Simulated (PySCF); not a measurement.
# CH7O2PSi: what the fields show

Input

```
{"job": {"kind": "uv", "xc": "CAM-B3LYP", "basis": "def2-SVPD", "dynamic": true, "nstates": 6, "ntriplets": 0}, "charge": 0, "multiplicity": 1}
C     -1.463243    -0.890874    -0.145218
O     -0.183466    -0.602217     0.343194
Si     0.759467     0.662944    -0.163940
O      0.097976     2.142349     0.204672
P      2.628142     0.444707     1.048648
H     -1.472484    -1.007970    -1.245707
H     -1.808615    -1.837424     0.297049
H     -2.190817    -0.103795     0.122808
H      0.910102     0.582544    -1.654162
H     -0.383120     2.594043    -0.493629
H      3.382189     1.293006     0.178921
H      3.008834    -0.748051     0.359411
```

Launched as:

```sh
OMP_NUM_THREADS=1 python probes_run.py task.json out
```

Geometry: PBE0-D3(BJ)/def2-SVP.

All numbers below come from PySCF, CAM-B3LYP/def2-SVPD, SCF density, gas phase.

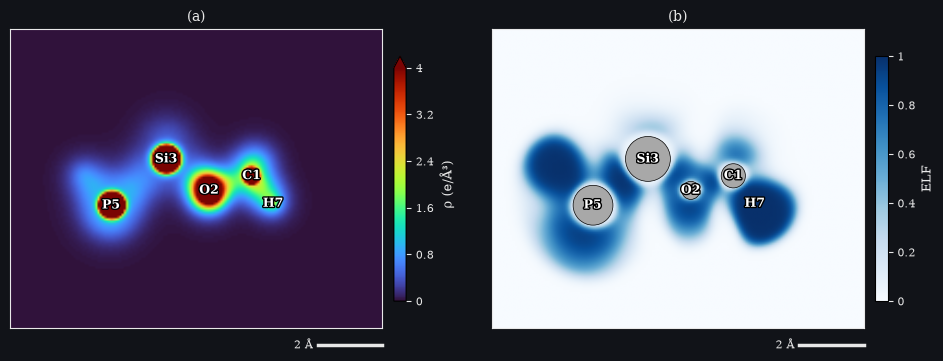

Figure 1. (a) electron density; (b) electron localisation function on the plane of atoms C1, O2 and Si3. Grey discs cover the atomic cores in the ELF map.

What does the map show?

Answer.
- The plane passes through C, O, Si, P and H nuclei.
- C–O (1.40 Å): the density is about 2.1 e/Å³ at the midpoint, with its minimum of 1.7 e/Å³ about 0.5 Å from C; the ELF peaks at about 0.90 between the atoms, as expected for a polar covalent bond.
- Si–O (1.66 Å): ρ at the midpoint is about 1.1 e/Å³; the ELF peaks at about 0.90 between the atoms; a polar covalent bond.
- Si–P (2.24 Å): ρ is about 0.79 e/Å³ halfway; the ELF peaks at about 1 between the atoms, as expected for a shared electron pair.
- C–H (1.10 Å): the density is about 2 e/Å³ at the midpoint; the ELF climbs to about 1 towards the hydrogen, as it does in any bond to H (an ordinary covalent bond to hydrogen).
- The ELF also peaks beside P5 and O2, away from the bonds: lone-pair regions.

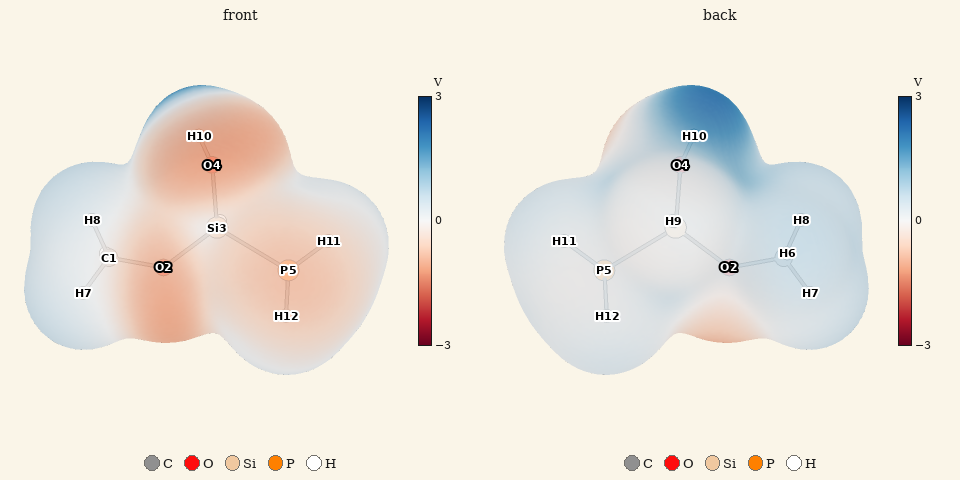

Figure 2. The molecular electrostatic potential painted on the density surface at 0.001 e/bohr³, seen from the front and from behind; red is negative and blue positive.

Describe the electrostatic potential map.

Answer. The most negative region (about −1.2 V) lies over O4, the most positive (about +2.1 V) over H10. O4 is a likely acceptor of a hydrogen bond.

Time and hardware: the TDDFT CAM-B3LYP/def2-SVPD run behind this (12 atoms in its input) took 27 s (wall time) on one thread of Arm Neoverse V1, with a peak memory of 0.77 GiB. The host was shared with other jobs.
